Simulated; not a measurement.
## Scatterers in a linear Na chain

Which defect blocks the current most, and in which spin?

Calculated with an electronic-structure code; DFT LDA, plane waves, PAW; relaxation of a chain's period, in the first sound run; inputs show where later runs differ.

## (1) The structure

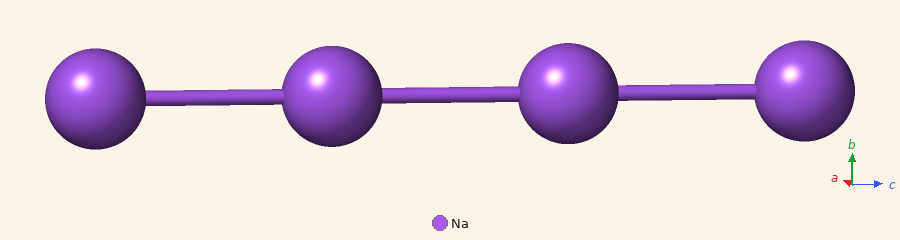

The cell as given, from the side, with the c axis across the page (sodium purple). 1×1×3 cells are drawn. Some periodic images of atoms are drawn too.

The cell holds 1 atom: 1 Na. Cell: a = 7.500 Å, b = 7.500 Å, c = 3.088 Å, α = 90.0°, β = 90.0°, γ = 90.0°. Vacuum lies along a and b. The structure's axis is c.

## (2) Relaxation of atoms and period

Band widths follow the bond lengths, so the chain is relaxed first. The atoms and the third cell vector are free; the box across stays fixed as vacuum. Moments are seeded so that a magnetic state can form if it lies lower. A Fermi-Dirac smearing is set since the result may be a metal. The pressure printed is a third of the stress's trace over the whole box, vacuum included; only the stress along the axis is relaxed.

Contents of input.yaml:

```yaml
crystal:
  lattice:
    - [7.5, 0.0, 0.0]
    - [0.0, 7.5, 0.0]
    - [0.0, 0.0, 3.0876]
  atoms:
    - { symbol: Na, position: [0.5, 0.5, 0.0], spin: 0.5 }
magnetization:
  spin_polarized: true
kpoints:
  mp_grid: { grid: [1, 1, 26] }
scf:
  occupations: { method: fermi_dirac, width: 0.05 }
hamiltonian:
  xc: lda
relax:
  cell: { fix: [a, b, alpha, beta, gamma] }
  max_steps: 60
```

Run with:

```console
> dft run input.yaml --threads 4 --pin off --max-ram 8192MiB --backend cpu --events-out ev --progress --plain --runs-dir out
```

Numbers of over 12 decimals in the logs are rounded to 6 here.

Output:

```text
Engine: dft, x86_64-unknown-linux-gnu
Pseudopotentials: kind: paw
Pseudopotential: Na, paw, valence charge 9, recommended cutoff 420 eV (normal), Na.paw
Functional definition: SPW92
  exchange = slater_x
  correlation = pw_c
Crystal: 1 atoms, lattice volume = 173.678 Å³
Basis set: ecut = 420 eV, 3395 PW (Γ)
Bands: 9, of which v1, the nominal top of the filled ones, is band 5 counted from 1 (4 counted from 0)
Symmetry: 16 space group operations
Space group: P4/mmm (ITA 123), of the structure as read, at distance tolerance 5.6e-5 Å
Magnetic group: BNS 123.339 (UNI 999), of the structure as read, at distance tolerance 5.6e-5 Å
k-points: 14 of 26
Non-local potential: Na, projectors of the file, l = 0: 3, l = 1: 2, l = 2: 1
PAW form: soft (Blöchl's): semilocal exchange-correlation on the pseudo side does not see the compensation charge
PAW frozen core: Na, regenerated for the run's functional, and the local potential with it (the file was generated under x = pbe(κ = 0.804, μ = 0.219515), c = pbe(β = 0.066725))
PAW one-centre angular grid: Na, 110 points (default); XC on 64 Gauss nodes
Initial density: superposition of atomic densities (neutral atoms: chi_scale 0, normalization atom)
Starting moments: Σ|m| = 0.5 μB on 1 of 1 site
Initial wavefunctions: pseudopotential atomic-orbital guess
Functional: x = slater, c = lda
iter 1 solved again at ethr=2.31e-4 eV; its pass at ethr=3.10e-3 eV (dr2=2.08e-2 eV) is discarded
SCF iter   1: F=—  HF=-1465.960201 eV  |F-HF|=—  |Δ(HF+E_count)|=         —  Δρ=1.79e-2 (↑1.79e-2 ↓1.48e-2)  dr2=2.14e-2  dr2_m=4.22e-1  M=0.015 μB ∫|m|=0.032 μB  β_m=0.30  ethr=2.31e-4  ⟨swp⟩=1.1  Hψ=2040  notcnv=0
preconditioner: auto → none  [insulator: Δε(μ)=0.205 eV  Ē_g=4.137 eV  σ=0.050 eV  W_gap=0.77  n_scr=8 (ndim 8)  ℏωp=2.8 eV  f_vac=0.529  D(μ)=0.36/eV (n_scr^D=0)  ε∞_Penn≈1.5]
SCF iter   2: F=—  HF=-1466.002215 eV  |F-HF|=—  |Δ(HF+E_count)|=   4.20e-2  Δρ=1.23e-2 (↑1.23e-2 ↓1.09e-2)  dr2=7.93e-3  dr2_m=2.14e-1  M=0.010 μB ∫|m|=0.023 μB  β_m=0.30  ethr=2.31e-4  ⟨swp⟩=1.6  Hψ=357  notcnv=0
SCF iter   3: F=—  HF=-1466.025509 eV  |F-HF|=—  |Δ(HF+E_count)|=   2.33e-2  Δρ=8.46e-3 (↑8.06e-3 ↓8.46e-3)  dr2=5.42e-4  dr2_m=1.09e-1  M=0.007 μB ∫|m|=0.017 μB  β_m=0.30  ethr=8.81e-5  ⟨swp⟩=2.5  Hψ=444  notcnv=0
SCF iter   4: F=—  HF=-1466.037336 eV  |F-HF|=—  |Δ(HF+E_count)|=   1.18e-2  Δρ=5.89e-3 (↑5.88e-3 ↓5.89e-3)  dr2=1.67e-5  dr2_m=5.51e-2  M=0.005 μB ∫|m|=0.013 μB  β_m=0.30  ethr=6.02e-6  ⟨swp⟩=1.8  Hψ=322  notcnv=0
SCF iter   5: F=—  HF=-1466.043285 eV  |F-HF|=—  |Δ(HF+E_count)|=   5.95e-3  Δρ=4.20e-3 (↑4.19e-3 ↓4.20e-3)  dr2=6.79e-6  dr2_m=2.80e-2  M=0.004 μB ∫|m|=0.009 μB  β_m=0.30  ethr=1.86e-7  ⟨swp⟩=2.0  Hψ=378  notcnv=0
SCF iter   6: F=—  HF=-1466.046302 eV  |F-HF|=—  |Δ(HF+E_count)|=   3.02e-3  Δρ=2.99e-3 (↑2.99e-3 ↓2.99e-3)  dr2=3.43e-8  dr2_m=1.43e-2  M=0.003 μB ∫|m|=0.007 μB  β_m=0.30  ethr=1.11e-9  ⟨swp⟩=3.0  Hψ=975  notcnv=0
Mixer restart at iter 6: flushing history
spin-set hold released at iteration 6 (site moments contracting): the magnetisation degrees of freedom join the quasi-Newton model from the next iteration; the mixer history was flushed
SCF iter   7: F=—  HF=-1466.047831 eV  |F-HF|=—  |Δ(HF+E_count)|=   1.53e-3  Δρ=2.14e-3 (↑2.14e-3 ↓2.14e-3)  dr2=1.31e-8  dr2_m=7.26e-3  M=0.002 μB ∫|m|=0.005 μB  β_m=0.65  ethr=3.81e-10  ⟨swp⟩=4.6  Hψ=773  notcnv=0
SCF iter   8: F=—  HF=-1466.049420 eV  |F-HF|=—  |Δ(HF+E_count)|=   1.59e-3  Δρ=2.40e-5 (↑2.40e-5 ↓2.36e-5)  dr2=5.18e-9  dr2_m=8.98e-7  M=0.000 μB ∫|m|=0.000 μB  β_m=0.82  ethr=1.46e-10  ⟨swp⟩=6.0  Hψ=958  notcnv=0
SCF iter   9: F=—  HF=-1466.049422 eV  |F-HF|=—  |Δ(HF+E_count)|=   1.39e-6  Δρ=5.72e-6 (↑5.13e-6 ↓5.72e-6)  dr2=1.45e-9  dr2_m=4.63e-8  M=0.000 μB ∫|m|=0.000 μB  β_m=0.91  ethr=5.76e-11  ⟨swp⟩=3.6  Hψ=656  notcnv=0
SCF iter  10: F=—  HF=-1466.049422 eV  |F-HF|=—  |Δ(HF+E_count)|=   8.60e-8  Δρ=8.83e-7 (↑8.83e-7 ↓8.72e-7)  dr2=2.41e-9  dr2_m=3.15e-11  M=0.000 μB ∫|m|=0.000 μB  β_m=0.73  ethr=1.61e-11  ⟨swp⟩=3.2  Hψ=606  notcnv=0
SCF iter  11: F=—  HF=-1466.049422 eV  |F-HF|=—  |Δ(HF+E_count)|=   1.87e-9  Δρ=1.19e-7 (↑1.19e-7 ↓1.18e-7)  dr2=1.78e-13  dr2_m=2.23e-11  M=0.000 μB ∫|m|=0.000 μB  β_m=0.87  ethr=1.61e-11  ⟨swp⟩=3.0  Hψ=616  notcnv=0
SCF iter  12: F=-1466.049422 eV  HF=-1466.049422 eV  |F-HF|=2.96e-12  |Δ(HF+E_count)|=  1.58e-10  Δρ=1.96e-8 (↑1.89e-8 ↓1.96e-8)  dr2=3.75e-15  dr2_m=5.88e-13  M=0.000 μB ∫|m|=0.000 μB  ethr=1.00e-12  ⟨swp⟩=1.8  Hψ=396  notcnv=0
WARN: the starting moments were not kept: the SCF closed with an absolute magnetisation of 1.0e-6 μB, where they sum to 0.5 μB in size (1 site). That is at most 0.1 of that sum. Measured as dr2_m measures the in/out step, that magnetisation stands 1.0e-13 eV from none, at or under the dr2_threshold of 1.0e-7 eV: it is no larger than a step whose dr2_m would equal this threshold. The system may hold no moment; this SC [...]
SCF 1 converged in 12 iterations: F = -1466.049422 eV  dr2 = 3.75e-15
  greatest PAW one-centre occupation: 0.999 electrons in one spin orbital (limit 2), on the Na atom at site 0 (counted from 0), in its partial waves of l = 0
relax step   1: F+E_penalty+E_count = -1466.04942171 eV  Δ(F+E_penalty+E_count) = +0.000e0 eV  max|allowed force component| = 0.000e0 eV/Å  Δτ_max = 0.0000 Å  P = -0.146 GPa  Ω = 173.678 Å³  fix = [a, b, alpha, beta, gamma]  reactions: a -0.394, b -0.394 GPa  (12 SCF iters, dr2 threshold 1.00e-7 eV, accepted)
Crystal: 1 atoms, lattice volume = 174.692 Å³
Basis set: ecut = 420 eV, 3427 PW (Γ)
Initial density: handed on by an earlier stage of this run
Starting moments: Σ|m| = 0.5 μB on 1 of 1 site; this step starts from the density that it was given
Initial wavefunctions: those handed on with the density
iter 1 solved again at ethr=8.54e-8 eV; its pass at ethr=3.10e-3 eV (dr2=7.69e-6 eV) is discarded
SCF iter   1: F=—  HF=-1466.051505 eV  |F-HF|=—  |Δ(HF+E_count)|=         —  Δρ=9.81e-5 (↑9.81e-5 ↓8.06e-5)  dr2=4.25e-6  dr2_m=1.25e-5  M=-0.000 μB ∫|m|=0.000 μB  β_m=0.30  ethr=8.54e-8  ⟨swp⟩=2.9  Hψ=2145  notcnv=0
preconditioner: auto → none  [insulator: Δε(μ)=0.300 eV  Ē_g=4.089 eV  σ=0.050 eV  W_gap=0.91  n_scr=8 (ndim 8)  ℏωp=2.8 eV  f_vac=0.555  D(μ)=0.28/eV (n_scr^D=0)  ε∞_Penn≈1.5]
SCF iter   2: F=—  HF=-1466.051509 eV  |F-HF|=—  |Δ(HF+E_count)|=   4.02e-6  Δρ=6.81e-5 (↑6.81e-5 ↓5.70e-5)  dr2=1.77e-6  dr2_m=6.14e-6  M=-0.000 μB ∫|m|=0.000 μB  β_m=0.63  ethr=4.72e-8  ⟨swp⟩=1.0  Hψ=252  notcnv=0
[...]
SCF iter   3: F=—  HF=-1466.059496 eV  |F-HF|=—  |Δ(HF+E_count)|=   2.36e-4  Δρ=2.24e-5 (↑2.02e-5 ↓2.24e-5)  dr2=4.71e-7  dr2_m=6.05e-7  M=-0.000 μB ∫|m|=0.000 μB  β_m=0.65  ethr=1.11e-6  ⟨swp⟩=2.4  Hψ=349  notcnv=0
SCF iter   4: F=—  HF=-1466.059494 eV  |F-HF|=—  |Δ(HF+E_count)|=   1.79e-6  Δρ=7.36e-6 (↑7.36e-6 ↓4.29e-6)  dr2=2.28e-8  dr2_m=5.13e-8  M=-0.000 μB ∫|m|=0.000 μB  β_m=0.69  ethr=1.11e-9  ⟨swp⟩=4.0  Hψ=746  notcnv=0
iter 5 did not close the SCF: its close was put off for a magnetic moment that had not settled (scf_convergence_deferred on its scf_iter line)
SCF iter   5: F=-1466.059494 eV  HF=-1466.059494 eV  |F-HF|=3.68e-9  |Δ(HF+E_count)|=   5.98e-8  Δρ=1.52e-6 (↑1.52e-6 ↓1.18e-6)  dr2=2.62e-10  dr2_m=3.02e-9  M=-0.000 μB ∫|m|=0.000 μB  β_m=0.84  ethr=2.53e-10  ⟨swp⟩=2.0  Hψ=846  notcnv=0
iter 6 did not close the SCF: its close was put off for a magnetic moment that had not settled (scf_convergence_deferred on its scf_iter line)
SCF iter   6: F=-1466.059494 eV  HF=-1466.059494 eV  |F-HF|=1.03e-10  |Δ(HF+E_count)|=   4.57e-9  Δρ=1.29e-7 (↑1.29e-7 ↓1.21e-7)  dr2=3.29e-13  dr2_m=2.59e-11  M=-0.000 μB ∫|m|=0.000 μB  β_m=0.89  ethr=2.91e-12  ⟨swp⟩=1.0  Hψ=746  notcnv=0
SCF iter   7: F=-1466.059494 eV  HF=-1466.059494 eV  |F-HF|=7.50e-12  |Δ(HF+E_count)|=  1.23e-10  Δρ=2.71e-8 (↑2.51e-8 ↓2.71e-8)  dr2=5.04e-14  dr2_m=1.13e-12  M=-0.000 μB ∫|m|=0.000 μB  ethr=1.00e-12  ⟨swp⟩=1.0  Hψ=630  notcnv=0
the starting moments were not kept: the SCF closed with an absolute magnetisation of 1.3e-6 μB, where they sum to 0.5 μB in size (1 site). That is at most 0.1 of that sum. Measured as dr2_m measures the in/out step, that magnetisation stands 1.2e-13 eV from none, at or under the dr2_threshold of 1.0e-7 eV: it is no larger than a step whose dr2_m would equal this threshold.
SCF 3 converged in 7 iterations: F = -1466.059494 eV  dr2 = 5.04e-14
relax step   3: F+E_penalty+E_count = -1466.05949430 eV  Δ(F+E_penalty+E_count) = -7.981e-3 eV  max|allowed force component| = 0.000e0 eV/Å  Δτ_max = 0.0000 Å  P = -0.243 GPa  Ω = 182.254 Å³  energy of the carried Pulay correction = -6.050e-6 eV  fix = [a, b, alpha, beta, gamma]  reactions: a -0.384, b -0.384 GPa  (7 SCF iters, dr2 threshold 1.00e-7 eV, accepted)
[...]
relax step   4: F+E_penalty+E_count = -1466.05964666 eV  Δ(F+E_penalty+E_count) = -1.524e-4 eV  max|allowed force component| = 0.000e0 eV/Å  Δτ_max = 0.0000 Å  P = -0.254 GPa  Ω = 183.360 Å³  energy of the carried Pulay correction = -6.802e-6 eV  fix = [a, b, alpha, beta, gamma]  reactions: a -0.383, b -0.383 GPa  (6 SCF iters, accepted)
Initial wavefunctions: pseudopotential atomic-orbital guess (no wavefunctions were taken with the density)
iter 1 solved again at ethr=8.60e-8 eV; its pass at ethr=3.10e-3 eV (dr2=7.74e-6 eV) is discarded
SCF iter   1: F=—  HF=-1466.058859 eV  |F-HF|=—  |Δ(HF+E_count)|=         —  Δρ=9.18e-5 (↑9.18e-5 ↓9.18e-5)  dr2=1.67e-6  dr2_m=7.14e-13  M=-0.000 μB ∫|m|=0.000 μB  β_m=0.30  ethr=8.60e-8  ⟨swp⟩=3.1  Hψ=2376  notcnv=0
preconditioner: auto → none  [insulator: Δε(μ)=0.273 eV  Ē_g=3.958 eV  σ=0.050 eV  W_gap=0.88  n_scr=8 (ndim 8)  ℏωp=2.7 eV  f_vac=0.549  D(μ)=0.36/eV (n_scr^D=0)  ε∞_Penn≈1.5]
SCF iter   2: F=—  HF=-1466.059302 eV  |F-HF|=—  |Δ(HF+E_count)|=   4.44e-4  Δρ=6.42e-5 (↑6.42e-5 ↓6.42e-5)  dr2=6.51e-7  dr2_m=4.14e-13  M=-0.000 μB ∫|m|=0.000 μB  β_m=0.50  ethr=1.85e-8  ⟨swp⟩=1.5  Hψ=266  notcnv=0
SCF iter   3: F=—  HF=-1466.059666 eV  |F-HF|=—  |Δ(HF+E_count)|=   3.64e-4  Δρ=1.77e-5 (↑1.77e-5 ↓1.77e-5)  dr2=6.05e-8  dr2_m=7.89e-14  M=-0.000 μB ∫|m|=0.000 μB  β_m=0.62  ethr=7.24e-9  ⟨swp⟩=1.6  Hψ=270  notcnv=0
SCF iter   4: F=—  HF=-1466.059694 eV  |F-HF|=—  |Δ(HF+E_count)|=   2.83e-5  Δρ=1.33e-7 (↑1.33e-7 ↓1.31e-7)  dr2=2.19e-10  dr2_m=4.02e-15  M=-0.000 μB ∫|m|=0.000 μB  β_m=0.64  ethr=6.73e-10  ⟨swp⟩=1.5  Hψ=266  notcnv=0
SCF iter   5: F=—  HF=-1466.059694 eV  |F-HF|=—  |Δ(HF+E_count)|=  1.56e-10  Δρ=4.59e-8 (↑4.59e-8 ↓4.55e-8)  dr2=2.68e-11  dr2_m=1.54e-15  M=-0.000 μB ∫|m|=0.000 μB  β_m=0.76  ethr=2.44e-12  ⟨swp⟩=2.6  Hψ=372  notcnv=0
SCF iter   6: F=-1466.059694 eV  HF=-1466.059694 eV  |F-HF|=1.36e-12  |Δ(HF+E_count)|=  1.33e-10  Δρ=4.36e-9 (↑4.21e-9 ↓4.36e-9)  dr2=1.06e-12  dr2_m=5.59e-17  M=-0.000 μB ∫|m|=0.000 μB  ethr=1.00e-12  ⟨swp⟩=4.4  Hψ=758  notcnv=0
the starting moments were not kept: the SCF closed with an absolute magnetisation of 8.4e-9 μB, where they sum to 0.5 μB in size (1 site). That is at most 0.1 of that sum. Measured as dr2_m measures the in/out step, that magnetisation stands 4.9e-18 eV from none, at or under the dr2_threshold of 1.0e-11 eV: it is no larger than a step whose dr2_m would equal this threshold.
SCF 5 converged in 6 iterations: F = -1466.059694 eV  dr2 = 1.06e-12
relax step   5: F+E_penalty+E_count = -1466.05969439 eV  Δ(F+E_penalty+E_count) = -4.773e-5 eV  max|allowed force component| = 0.000e0 eV/Å  Δτ_max = 0.0000 Å  P = -0.253 GPa  Ω = 183.360 Å³  fix = [a, b, alpha, beta, gamma]  reactions: a -0.383, b -0.383 GPa  stress off target by 7.80e-3 GPa on what of the cell is left free  SCF on the basis re-selected at this cell (its energy is not comparable with the rows above)  (6 SCF iters)
basis re-selected at this cell: Δ(F+E_penalty+E_count) = -4.773e-5 eV, ΔP = +0.001 GPa vs the last step (what re-selecting the basis moved, of the pressure what is left beyond the Pulay correction that the steps carried, after the strain that the cell walked since its last selection, with what the two solves' SCF thresholds leave and, on support functions, any second-order correction that the steps lacked; it is no measure of the basis error at this ecutwfc). This SCF's stress stands 7.80e-3 GPa from its target on what of the cell is left free (relax.cell.stress_tol is 5.00e-2 GPa) and its largest allowed force component is 0.00e0 eV/Å (relax.f_tol is 1.00e-2 eV/Å): [rest of the remark cut]
SCF converged after 6 iterations
Magnetization: -0.0000 μB (4.5000 up, 4.5000 down)
Absolute magnetization: 0.0000 μB (∫|ρ↑−ρ↓|, with the PAW one-centre terms)
Spin contamination: 0.0000 ħ² per cell (⟨S²⟩ above its minimum at these occupations)
Per-site moments (μB) at R_I (Å): [(-2.941331986642482e-9, 1.344641)]
Free energy (F): -1466.059694 eV
Harris-Foulkes:  -1466.059694 eV  (|F-HF|=1.36e-12)
Internal energy: -1466.056108 eV  (E = F + TS)
E sigma→0 (E₀):  -1466.057901 eV
Entropy (-TS):   -0.003587 eV (-3.587 meV/atom)
Fermi energy:    -2.318674 eV
--- Per-component energies (eV) ---
  E_band       = -279.971791
  E_kinetic    = 119.325449
  E_local      = -1989.513111  (includes V_loc(G=0)·N_el)
  E_nonlocal   = 116.557389
  E_hartree    = 780.802665
  E_xc         = -36.362762
  E_vxc        = -47.313418  (∫ρ·V_xc dr)
  E_paw        = -244.750532  (= ΣΔE_a)
  E_vpaw       = -40.633453  (= ΣTr[D̂ρ^β])
  E_aug_tail   = -0.000015  (compensation charges beyond the density's cutoff)
  E_ewald      = -212.256083
  E_core_change = 0.140890  (= ΣΔE_core)
  E_smearing   = -0.003587  (= −TS)
  E_closure    = -0.000000  (closes the sum)
  Σ components = -1466.059694   (vs F -1466.059694, Δ=0.00e0)
--- Forces (eV/Å), atoms counted from 1 ---
  atom   1  Na     0.00000000     0.00000000     0.00000000
  max |Σ_I F_I| component: 1.01e-28 eV/Å
--- Stress (GPa, compression-positive) ---
       -0.382712       0.000000       0.000000
        0.000000      -0.382712       0.000000
        0.000000       0.000000       0.007795
  P = ⅓ Tr σ = -0.2525 GPa (-2.525 kbar)
--- Relaxed structure (4 steps of the walk, 4 accepted, 1 SCFs on fresh bases) ---
  F+E_penalty+E_count = -1466.05969439 eV   max|allowed force component| = 0.000e0 eV/Å   (the final SCF, on the basis selected at the relaxed cell)
  cell:  # Å, volume = 183.3602 Å³
    - [7.5, 0.0, 0.0]
    - [0.0, 7.5, 0.0]
    - [0.0, 0.0, 3.259736]
  atoms:
    - { symbol: Na, position: [0.5, 0.5, 0.0] }
```

The job ended after 5 s (4 threads of Intel Xeon Platinum 8259CL at 2.50GHz (Skylake/Cascade Lake), shared host; peak memory 0.39 GiB).

The steps of the relaxation:

| step | energy less that of the first step (eV) | largest force component (eV/Å) | pressure (GPa) | volume (Å³) |
| --- | --- | --- | --- | --- |
| 1 | 0.0000 | 0.0000 | -0.15 | 173.68 |
| 2 | -0.0021 | 0.0000 | -0.16 | 174.69 |
| 3 | -0.0101 | 0.0000 | -0.24 | 182.25 |
| 4 | -0.0102 | 0.0000 | -0.25 | 183.36 |
| 5* | -0.0103 | 0.0000 | -0.25 | 183.36 |

Relaxation steps marked * repeat the geometry before them on a plane-wave basis chosen anew for their cell, so energy and pressure can jump there.

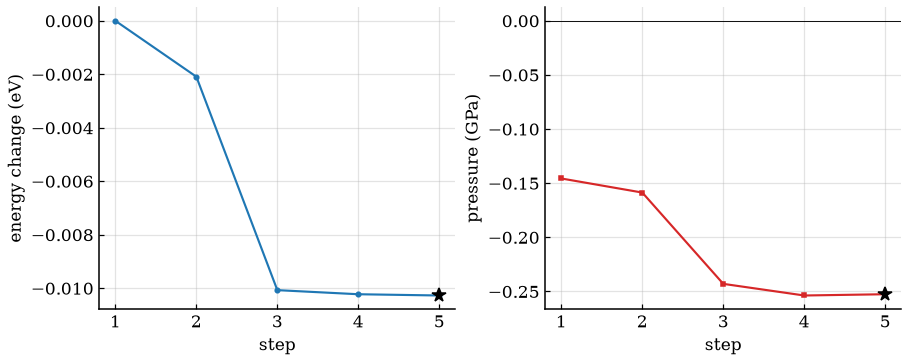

Energy and pressure along the relaxation. Stars mark steps on a basis chosen anew.

| cell as run | before | after | change |
| --- | --- | --- | --- |
| c (Å) | 3.088 | 3.260 | +5.6 % |

The relaxed structure:

```xyz
1
Lattice="7.5000 0.0000 0.0000 0.0000 7.5000 0.0000 0.0000 0.0000 3.2597" Properties=species:S:1:pos:R:3
Na    3.7500    3.7500    0.0000
```

Numbers from this step:

```
energy at zero smearing    : -1466.0579 eV
cell length along the wire : 3.260 Å
```

The cell's length comes to 3.260 Å with no moment.

(Part 1 of 5 ends here.)

[Logs are printed without paths, hosts, clocks, repeated set-up lines and the standing remarks that a program may print on its own settings, such as how far it seeks lower states.]

[Hosts, paths, dates, database ids (printed as entryN), source tags and the programs' standing remarks are cut or masked in the printed files.]
